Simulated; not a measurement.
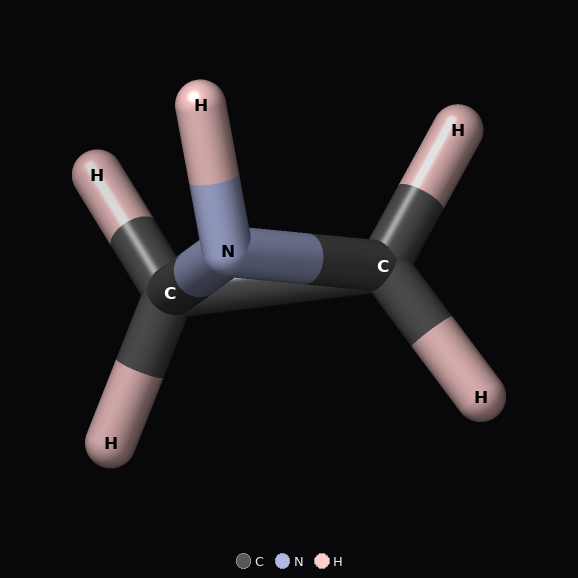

The species has charge +1 and is a spin doublet. Geometry: the geometry of the neutral molecule. Properties computed with UKS r2SCAN-D4/def2-TZVPP.

Predict the main results.

The species is C₂H₅N⁺.
- ⟨S²⟩ of the determinant: 0.755
- dispersion correction: −1.6 kJ/mol

Run time: the r2SCAN-D4/def2-TZVPP run behind this (8 atoms in its input) took 4.2 s of wall time on 2 threads of AMD EPYC 7R13. The host was shared with other jobs. The program was a development build.
